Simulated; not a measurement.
**Geometry relaxation of PaN2 (part 1 of 3)**

- system: PaN2 (P-3m1, 3 atoms in the cell)
- method: DFT PBEsol, scalar-relativistic, plane waves, PAW, spin-polarised

The structure was built on a prototype by a generator; it need not be a known phase. It belongs to a series of runs on one base structure; here: volume × 1.040. Figures and captions count atoms from 1; the log counts them from 0 in places.

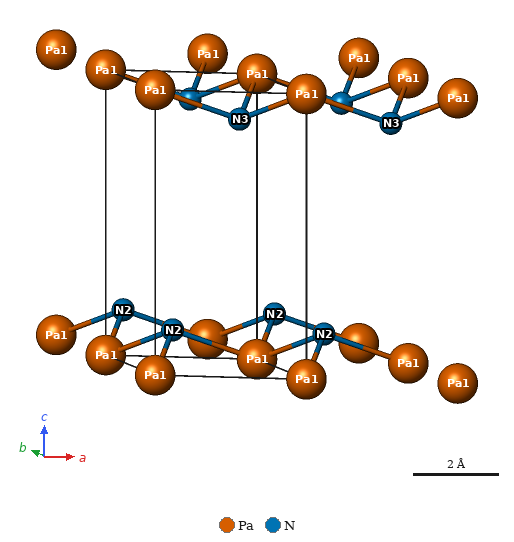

**Figure 1.** The input geometry (ball-and-stick view of the cell of the calculation, repeated 2 × 2 × 1, seen slightly off an axis; atoms are numbered from 1 in the order of the input). Near neighbours in the crystal (not all of them lie inside the picture): Pa has 6 N at 2.25 Å; N has 3 Pa at 2.25 Å.

### Results in brief

| quantity | value |
| --- | --- |
| outcome | converged |
| space group (tolerance 0.01 Å) | P-3m1 (164) |
| electrons treated | 23 |
| free energy | −14226.1316 eV |
| Fermi energy | 4.211 eV |
| gap on the k-point mesh | none (metallic) |
| net moment of the cell | 0.00 μB |
| integrated absolute moment | 0.00 μB |
| pressure | −0.05 GPa |
| final volume | 78.64 Å³ |
| largest force (length of the vector) at the end | 0.003 eV/Å |
| final cell | a = 3.627 Å, b = 3.627 Å, c = 6.903 Å, α = 90.00°, β = 90.00°, γ = 120.00° |
| hardware | 4 threads of Arm Neoverse V1, 24 GiB of memory available, shared host |
| wall time | 29 s (CPU time 1.7 min) |
| peak memory | 0.56 GiB |

The program warns: some starting moments were not kept; the exchange-correlation potential is rough where the density is thin. Spin–orbit coupling is left out, which matters for Pa.

### The input
```yaml
crystal:
  lattice:
    - [3.650184251, 0.0, 0.0]
    - [-1.8250921255, 3.1611522899, 0.0]
    - [0.0, 0.0, 6.8152599053]
  atoms:
    - { symbol: Pa, position: [0.0, 0.0, 0.0], spin: -0.05 }
    - { symbol: "N", position: [0.3333333333, 0.6666666667, 0.1165609025] }
    - { symbol: "N", position: [0.6666666667, 0.3333333333, 0.8834390975] }
basis:
  ecutwfc: 420
  ecutrho_ratio: 4
kpoints:
  mp_grid: { grid: [10, 10, 6] }
hamiltonian:
  xc: pbesol
scf:
  occupations: { method: gaussian, width: 0.05 }
output:
  forces: true
  stress: true
  eigenvalues: true
  populations: true
  write_density: true
  write_potential: true
  elf: true
  volumetric_format: npy
magnetization:
  spin_polarized: true
relax:
  f_tol: 0.01
  max_steps: 40
  cell: { stress_tol: 0.1, fix: [volume] }
```

Run as:
```bash
dft run input.yaml --threads 4 --pin off --max-ram 4096MiB --backend cpu --events-out ev --progress --plain --runs-dir out
```

### The program's output
```
Warning: where an SCF of this run starts from atoms to list the orders of its open shells, Pa (site 0, from 0) starts with -1.24 μB on its 5f shell, in the place of the -0.05 μB that the deck gives it: an open f shell starts with all that it can hold by Hund's first rule. To start from spheres of the given moment, type scf.initial_density.shell_occupations: []
Pa: projections on atomic orbitals take those of the free atom [Xe 4f14 5d10] 5f2 6s2 6p6 6d1 7s2, of charge +0.00 (hamiltonian.pseudopotentials.projection_atoms); the dataset's partial waves leave at most 6.5e-5 of an orbital's norm unspanned inside its sphere
band count auto-derived: 21 (N_el = 23.0; filled up to band 12; 16 by the electrons, moments and atoms)
Engine: dft, aarch64-unknown-linux-gnu
Pseudopotentials: kind: paw
Pseudopotential: Pa, paw, valence charge 13, recommended cutoff 420 eV (normal), Pa.paw
Pseudopotential: N, paw, valence charge 5, recommended cutoff 420 eV (normal), N.paw
Functional definition: PBEsol
  exchange = pbesol_x
  correlation = pbesol_c
Crystal: 3 atoms, lattice volume = 78.640 Å³
Basis set: ecut = 420 eV, 1511 PW (Γ), exchange–correlation on 50×50×96 points (8 copies of the dense FFT grid, shifted against one another)
Bands: 21, of which v1, the nominal top of the filled ones, is band 12 counted from 1 (11 counted from 0)
Symmetry: 12 space group operations
Space group: P-3m1 (ITA 164), of the structure as read, at distance tolerance 4.3e-5 Å
Magnetic group: BNS 164.85 (UNI 1315), of the structure as read, at distance tolerance 4.3e-5 Å
k-points: 72 of 600
Non-local potential: Pa, projectors of the file, l = 0: 3, l = 1: 2, l = 2: 2, l = 3: 3
Non-local potential: N, projectors of the file, l = 0: 2, l = 1: 2, l = 2: 1
PAW form: soft (Blöchl's): semilocal exchange-correlation on the pseudo side does not see the compensation charge
PAW frozen core: Pa, regenerated for the run's functional, and the local potential with it (the file was generated under x = pbe(κ = 0.804, μ = 0.2195149727645171), c = pbe(β = 0.06672455060314922))
PAW frozen core: N, regenerated for the run's functional, and the local potential with it (the file was generated under x = pbe(κ = 0.804, μ = 0.2195149727645171), c = pbe(β = 0.06672455060314922))
PAW one-centre angular grid: Pa, 590 points (default); XC on 64 Gauss nodes
PAW one-centre angular grid: N, 110 points (default); XC on 64 Gauss nodes
Initial density: superposition of atomic densities (chi_scale 0.1, normalization cell, long waves kept (reshape's long-wave potential 0.00 eV rms))
Starting moments: Σ|m| = 0.05 μB on 1 of 3 sites
Initial wavefunctions: pseudopotential atomic-orbital guess
Functional: x = pbesol(κ = 0.804, μ = 0.12345679012345678), c = pbesol(β = 0.046)
SCF iter   1: F=—  HF=-14227.859590 eV  |F-HF|=—  |Δ(HF+E_count)|=         —  Δρ=4.98e-2 (↑3.72e-2 ↓4.98e-2)  dr2=4.89e0  dr2_m=7.92e-1  M=-0.112 μB ∫|m|=0.113 μB  β_m=0.30  ethr=3.10e-3  ⟨swp⟩=6.0  Hψ=15341  notcnv=0
Mixer restart at iter 1: flushing history
preconditioner: auto → none  [metal: Δε(μ)=0.005 eV  Ē_g=12.534 eV  σ=0.050 eV  W_gap=0.05  n_scr=22 (ndim 8)  ℏωp=19.2 eV  f_vac=0.283  D(μ)=3.86/eV (n_scr^D=36)  sad-step TF]
SCF iter   2: F=—  HF=-14227.043904 eV  |F-HF|=—  |Δ(HF+E_count)|=   8.16e-1  Δρ=3.25e-2 (↑2.71e-2 ↓3.25e-2)  dr2=2.64e0  dr2_m=3.98e-1  M=-0.089 μB ∫|m|=0.089 μB  β_m=0.58  ethr=3.10e-3  ⟨swp⟩=2.9  Hψ=6261  notcnv=0  defer=301
SCF iter   3: F=—  HF=-14226.181035 eV  |F-HF|=—  |Δ(HF+E_count)|=   8.63e-1  Δρ=1.04e-2 (↑7.73e-3 ↓1.04e-2)  dr2=3.33e-1  dr2_m=9.00e-3  M=-0.037 μB ∫|m|=0.037 μB  β_m=0.54  ethr=3.10e-3  ⟨swp⟩=4.2  Hψ=7431  notcnv=0  defer=301
SCF iter   4: F=—  HF=-14226.094431 eV  |F-HF|=—  |Δ(HF+E_count)|=   8.66e-2  Δρ=2.92e-3 (↑2.92e-3 ↓2.74e-3)  dr2=2.30e-2  dr2_m=2.26e-4  M=-0.022 μB ∫|m|=0.023 μB  β_m=0.62  ethr=1.45e-3  ⟨swp⟩=3.0  Hψ=6226  notcnv=0  defer=288
SCF iter   5: F=—  HF=-14226.114071 eV  |F-HF|=—  |Δ(HF+E_count)|=   1.96e-2  Δρ=8.08e-4 (↑8.08e-4 ↓4.91e-4)  dr2=2.17e-3  dr2_m=8.43e-5  M=-0.015 μB ∫|m|=0.016 μB  β_m=0.73  ethr=1.00e-4  ⟨swp⟩=2.1  Hψ=5139  notcnv=0  defer=288
SCF iter   6: F=—  HF=-14226.119750 eV  |F-HF|=—  |Δ(HF+E_count)|=   5.68e-3  Δρ=6.92e-4 (↑4.83e-4 ↓6.92e-4)  dr2=1.28e-3  dr2_m=9.68e-6  M=-0.009 μB ∫|m|=0.011 μB  β_m=0.69  ethr=9.42e-6  ⟨swp⟩=2.0  Hψ=5488  notcnv=0  defer=288
SCF iter   7: F=—  HF=-14226.121340 eV  |F-HF|=—  |Δ(HF+E_count)|=   1.59e-3  Δρ=2.17e-4 (↑1.52e-4 ↓2.17e-4)  dr2=1.17e-4  dr2_m=4.74e-6  M=-0.006 μB ∫|m|=0.007 μB  β_m=0.84  ethr=5.55e-6  ⟨swp⟩=2.0  Hψ=5114  notcnv=0  defer=288
SCF iter   8: F=—  HF=-14226.121961 eV  |F-HF|=—  |Δ(HF+E_count)|=   6.21e-4  Δρ=5.26e-5 (↑5.26e-5 ↓3.88e-5)  dr2=7.22e-6  dr2_m=4.37e-7  M=-0.002 μB ∫|m|=0.002 μB  β_m=0.78  ethr=5.08e-7  ⟨swp⟩=2.6  Hψ=6205  notcnv=0  defer=288
SCF iter   9: F=—  HF=-14226.121964 eV  |F-HF|=—  |Δ(HF+E_count)|=   3.06e-6  Δρ=2.68e-5 (↑2.30e-5 ↓2.68e-5)  dr2=3.37e-7  dr2_m=3.99e-7  M=-0.002 μB ∫|m|=0.002 μB  β_m=0.89  ethr=3.14e-8  ⟨swp⟩=2.0  Hψ=4707  notcnv=0  defer=288
SCF iter  10: F=—  HF=-14226.121964 eV  |F-HF|=—  |Δ(HF+E_count)|=   5.31e-7  Δρ=1.91e-5 (↑1.91e-5 ↓1.05e-5)  dr2=4.84e-7  dr2_m=9.60e-8  M=-0.001 μB ∫|m|=0.001 μB  β_m=0.94  ethr=1.47e-9  ⟨swp⟩=3.3  Hψ=5666  notcnv=0  defer=288
SCF iter  11: F=—  HF=-14226.121965 eV  |F-HF|=—  |Δ(HF+E_count)|=   4.06e-7  Δρ=8.66e-6 (↑8.66e-6 ↓5.22e-6)  dr2=1.18e-7  dr2_m=2.00e-8  M=-0.000 μB ∫|m|=0.000 μB  β_m=0.93  ethr=1.47e-9  ⟨swp⟩=2.0  Hψ=4427  notcnv=0  defer=288
SCF iter  12: F=—  HF=-14226.121965 eV  |F-HF|=—  |Δ(HF+E_count)|=   1.35e-7  Δρ=2.20e-6 (↑1.06e-6 ↓2.20e-6)  dr2=5.92e-9  dr2_m=1.26e-9  M=-0.000 μB ∫|m|=0.000 μB  β_m=0.80  ethr=5.11e-10  ⟨swp⟩=2.0  Hψ=4706  notcnv=0  defer=288
iter 13 did not close the SCF: its close was put off for a magnetic moment that had not settled (scf_convergence_deferred on its scf_iter line)
SCF iter  13: F=-14226.121965 eV  HF=-14226.121965 eV  |F-HF|=2.30e-9  |Δ(HF+E_count)|=  6.95e-10  Δρ=9.50e-7 (↑9.50e-7 ↓7.07e-7)  dr2=2.74e-9  dr2_m=5.55e-11  M=-0.000 μB ∫|m|=0.000 μB  β_m=0.81  ethr=2.58e-11  ⟨swp⟩=14.7  Hψ=20190  notcnv=0
SCF iter  14: F=-14226.121965 eV  HF=-14226.121965 eV  |F-HF|=2.11e-10  |Δ(HF+E_count)|=  3.73e-10  Δρ=2.52e-7 (↑2.52e-7 ↓2.18e-7)  dr2=2.44e-10  dr2_m=1.59e-12  M=-0.000 μB ∫|m|=0.000 μB  ethr=1.19e-11  ⟨swp⟩=5.9  Hψ=14287  notcnv=0
WARN: the starting moments were not kept: the SCF closed with an absolute magnetisation of 4.2e-6 μB, where they sum to 0.05 μB in size (1 site). That is at most 0.1 of that sum. Measured as dr2_m measures the in/out step, that magnetisation stands 5.9e-12 eV from none, at or under the dr2_threshold of 1.0e-7 eV: it is no larger than a step whose dr2_m would equal this threshold. The system may hold no moment; this SCF shows only that its start led to no more than that. To try another start: raise the starting moments (crystal.atoms[].spin, magnetization.per_species, magnetization.initial_magnetization, or on a non-collinear deck that types none of these the spinor_matrix: blocks that start its atoms; where the total moment is fixed, keep their sum and leave initial_magnetization as it is; typed ones take the place of any that the run laid by itself, positive ones on a crystal's lanthanoids without a Hubbard term where scf.initial_density.shell_occupations: [] is typed) or, if the notice of its spin-set hold's release reads "site moments contracting" or "site moments show no strong build", lengthen the hold (scf.mixing.spin_hold: { on: { confirm: 4 } }). Each may lead to a state that holds a moment. A second SCF, from the converged charge density, with the starting moments and any scf.initial_density.shell_occupations laid on it anew, would have followed, and was not run: the deck does not ask for one (magnetization.retry_lost_moments is false, the default). To let it run, set magnetization.retry_lost_moments: true and run the deck again, where that key's refused combinations let it; where memory then withholds it, that run's warning says so.
SCF 1 converged in 14 iterations: F = -14226.121965 eV  dr2 = 2.44e-10
  greatest PAW one-centre occupation: 0.986 electrons in one spin orbital (limit 2), on the Pa atom at site 0 (counted from 0), in its partial waves of l = 0
relax step   1: F+E_penalty+E_count = -14226.12196489 eV  Δ(F+E_penalty+E_count) = +0.000e0 eV  max|allowed force component| = 1.709e-1 eV/Å  Δτ_max = 0.0000 Å  P = -1.995 GPa  Ω = 78.640 Å³  fix = [volume]  reactions: volume -1.995 GPa  (14 SCF iters, dr2 threshold 1.00e-7 eV, accepted)
Basis set: ecut = 420 eV, 1499 PW (Γ), exchange–correlation on 50×50×96 points (8 copies of the dense FFT grid, shifted against one another)
Initial density: handed on by an earlier stage of this run
Starting moments: Σ|m| = 0.05 μB on 1 of 3 sites; this step starts from the density that it was given
Initial wavefunctions: those handed on with the density
iter 1 solved again at ethr=2.76e-5 eV; its pass at ethr=3.10e-3 eV (dr2=6.36e-3 eV) is discarded
SCF iter   1: F=—  HF=-14226.130526 eV  |F-HF|=—  |Δ(HF+E_count)|=         —  Δρ=1.48e-3 (↑1.48e-3 ↓1.47e-3)  dr2=6.59e-3  dr2_m=7.66e-8  M=-0.000 μB ∫|m|=0.000 μB  β_m=0.65  ethr=2.76e-5  ⟨swp⟩=2.1  Hψ=19752  notcnv=0
preconditioner: auto → Resta (q_TF=auto, 2.223 Å⁻¹)  ε∞=3.5  [insulator: Δε(μ)=0.078 eV  Ē_g=12.091 eV  σ=0.050 eV  W_gap=0.55  n_scr=22 (ndim 8)  ℏωp=19.2 eV  f_vac=0.381  D(μ)=1.91/eV (n_scr^D=10)  ε∞_Penn≈3.5]
spin=Collinear: Resta preconditioning applied to the charge; magnetization (m = ρ↑ − ρ↓) channel mixes plain (no charge-response kernel on spin).
SCF iter   2: F=—  HF=-14226.128926 eV  |F-HF|=—  |Δ(HF+E_count)|=   1.60e-3  Δρ=7.56e-4 (↑7.56e-4 ↓7.55e-4)  dr2=1.89e-3  dr2_m=1.65e-8  M=-0.000 μB ∫|m|=0.000 μB  β_m=0.40  ethr=2.76e-5  ⟨swp⟩=2.0  Hψ=5477  notcnv=0
SCF iter   3: F=—  HF=-14226.129297 eV  |F-HF|=—  |Δ(HF+E_count)|=   3.71e-4  Δρ=3.14e-4 (↑3.14e-4 ↓3.13e-4)  dr2=2.95e-4  dr2_m=1.29e-8  M=-0.000 μB ∫|m|=0.000 μB  β_m=0.70  ethr=8.21e-6  ⟨swp⟩=2.0  Hψ=3856  notcnv=0
SCF iter   4: F=—  HF=-14226.130176 eV  |F-HF|=—  |Δ(HF+E_count)|=   8.79e-4  Δρ=1.14e-4 (↑1.14e-4 ↓1.14e-4)  dr2=6.23e-5  dr2_m=2.64e-10  M=-0.000 μB ∫|m|=0.000 μB  β_m=0.85  ethr=1.28e-6  ⟨swp⟩=2.0  Hψ=4491  notcnv=0
SCF iter   5: F=—  HF=-14226.130359 eV  |F-HF|=—  |Δ(HF+E_count)|=   1.83e-4  Δρ=2.20e-5 (↑2.20e-5 ↓2.20e-5)  dr2=1.74e-6  dr2_m=4.35e-11  M=-0.000 μB ∫|m|=0.000 μB  β_m=0.92  ethr=2.71e-7  ⟨swp⟩=2.0  Hψ=4819  notcnv=0
SCF iter   6: F=—  HF=-14226.130360 eV  |F-HF|=—  |Δ(HF+E_count)|=   8.09e-7  Δρ=4.77e-6 (↑4.77e-6 ↓4.73e-6)  dr2=1.34e-7  dr2_m=2.19e-12  M=-0.000 μB ∫|m|=0.000 μB  β_m=0.96  ethr=7.58e-9  ⟨swp⟩=2.1  Hψ=4727  notcnv=0
SCF iter   7: F=-14226.130360 eV  HF=-14226.130360 eV  |F-HF|=2.64e-8  |Δ(HF+E_count)|=   1.81e-7  Δρ=2.66e-6 (↑2.64e-6 ↓2.66e-6)  dr2=4.06e-8  dr2_m=1.74e-13  M=-0.000 μB ∫|m|=0.000 μB  ethr=5.82e-10  ⟨swp⟩=9.5  Hψ=20728  notcnv=0
the starting moments were not kept: the SCF closed with an absolute magnetisation of 1.1e-6 μB, where they sum to 0.05 μB in size (1 site). That is at most 0.1 of that sum. Measured as dr2_m measures the in/out step, that magnetisation stands 4.3e-13 eV from none, at or under the dr2_threshold of 3.0e-7 eV: it is no larger than a step whose dr2_m would equal this threshold.
SCF 2 converged in 7 iterations: F = -14226.130360 eV  dr2 = 4.06e-8
relax step   2: F+E_penalty+E_count = -14226.13035991 eV  Δ(F+E_penalty+E_count) = -8.395e-3 eV  max|allowed force component| = 6.997e-2 eV/Å  Δτ_max = 0.0222 Å  P = +0.651 GPa  Ω = 78.640 Å³  energy of the carried Pulay correction = +4.720e-17 eV  fix = [volume]  reactions: volume +0.651 GPa  (7 SCF iters, dr2 threshold 3.00e-7 eV, accepted)
iter 1 solved again at ethr=2.18e-6 eV; its pass at ethr=3.10e-3 eV (dr2=5.01e-4 eV) is discarded
SCF iter   1: F=—  HF=-14226.131556 eV  |F-HF|=—  |Δ(HF+E_count)|=         —  Δρ=3.96e-4 (↑3.96e-4 ↓3.95e-4)  dr2=4.80e-4  dr2_m=4.42e-9  M=0.000 μB ∫|m|=0.000 μB  β_m=0.65  ethr=2.18e-6  ⟨swp⟩=3.2  Hψ=18951  notcnv=0
preconditioner: auto → Resta (q_TF=auto, 2.223 Å⁻¹)  ε∞=3.6  [insulator: Δε(μ)=0.078 eV  Ē_g=12.001 eV  σ=0.050 eV  W_gap=0.56  n_scr=22 (ndim 8)  ℏωp=19.2 eV  f_vac=0.377  D(μ)=1.96/eV (n_scr^D=10)  ε∞_Penn≈3.6]
spin=Collinear: Resta preconditioning applied to the charge; magnetization (m = ρ↑ − ρ↓) channel mixes plain (no charge-response kernel on spin).
SCF iter   2: F=—  HF=-14226.131449 eV  |F-HF|=—  |Δ(HF+E_count)|=   1.07e-4  Δρ=2.04e-4 (↑2.04e-4 ↓2.04e-4)  dr2=1.39e-4  dr2_m=9.55e-10  M=0.000 μB ∫|m|=0.000 μB  β_m=0.40  ethr=2.08e-6  ⟨swp⟩=2.0  Hψ=4124  notcnv=0
SCF iter   3: F=—  HF=-14226.131484 eV  |F-HF|=—  |Δ(HF+E_count)|=   3.52e-5  Δρ=8.75e-5 (↑8.75e-5 ↓8.71e-5)  dr2=2.31e-5  dr2_m=7.30e-10  M=0.000 μB ∫|m|=0.000 μB  β_m=0.70  ethr=6.06e-7  ⟨swp⟩=2.0  Hψ=3822  notcnv=0
SCF iter   4: F=—  HF=-14226.131560 eV  |F-HF|=—  |Δ(HF+E_count)|=   7.56e-5  Δρ=3.42e-5 (↑3.42e-5 ↓3.42e-5)  dr2=5.40e-6  dr2_m=1.43e-11  M=0.000 μB ∫|m|=0.000 μB  β_m=0.85  ethr=1.00e-7  ⟨swp⟩=2.0  Hψ=4388  notcnv=0
SCF iter   5: F=—  HF=-14226.131576 eV  |F-HF|=—  |Δ(HF+E_count)|=   1.59e-5  Δρ=5.35e-6 (↑5.35e-6 ↓5.33e-6)  dr2=9.14e-8  dr2_m=3.08e-12  M=0.000 μB ∫|m|=0.000 μB  β_m=0.90  ethr=2.35e-8  ⟨swp⟩=2.0  Hψ=4716  notcnv=0
SCF iter   6: F=-14226.131576 eV  HF=-14226.131576 eV  |F-HF|=1.83e-8  |Δ(HF+E_count)|=   4.21e-8  Δρ=2.88e-6 (↑2.88e-6 ↓2.87e-6)  dr2=3.71e-8  dr2_m=1.19e-13  M=0.000 μB ∫|m|=0.000 μB  ethr=3.97e-10  ⟨swp⟩=8.9  Hψ=20863  notcnv=0
the starting moments were not kept: the SCF closed with an absolute magnetisation of 5.6e-7 μB, where they sum to 0.05 μB in size (1 site). That is at most 0.1 of that sum. Measured as dr2_m measures the in/out step, that magnetisation stands 6.1e-14 eV from none, at or under the dr2_threshold of 3.0e-7 eV: it is no larger than a step whose dr2_m would equal this threshold.
SCF 3 converged in 6 iterations: F = -14226.131576 eV  dr2 = 3.71e-8
relax step   3: F+E_penalty+E_count = -14226.13157564 eV  Δ(F+E_penalty+E_count) = -1.216e-3 eV  max|allowed force component| = 1.042e-2 eV/Å  Δτ_max = 0.0072 Å  P = -0.065 GPa  Ω = 78.640 Å³  energy of the carried Pulay correction = -7.080e-17 eV  fix = [volume]  reactions: volume -0.065 GPa  (6 SCF iters, dr2 threshold 3.00e-7 eV, accepted)
iter 1 solved again at ethr=1.18e-8 eV; its pass at ethr=3.10e-3 eV (dr2=2.71e-6 eV) is discarded
```
